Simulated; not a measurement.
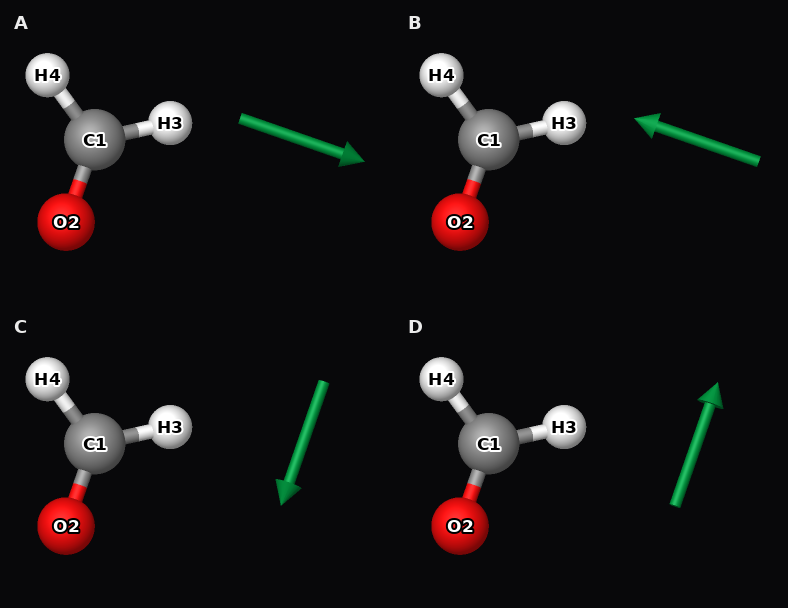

The same molecule four times, each with an arrow. Computed geometry: PBE0-D4/def2-TZVP optimisation. No frequency run is at hand to confirm it as a minimum. Method: RKS PBE0-D4/def2-TZVP.

Question: Which arrow points along the dipole moment, from the negative to the positive end?

Answer: D. The dipole moment is 2.31 D; it points from the side of O2 to the side of H3, H4 (the outermost atoms at the two ends).

Run time: the PBE0-D4/def2-TZVP relaxation behind this (4 atoms in its input) took 1.9 s (wall time) on 4 threads of Intel Xeon Platinum 8259CL. The host was shared with other jobs. The program was a development build.
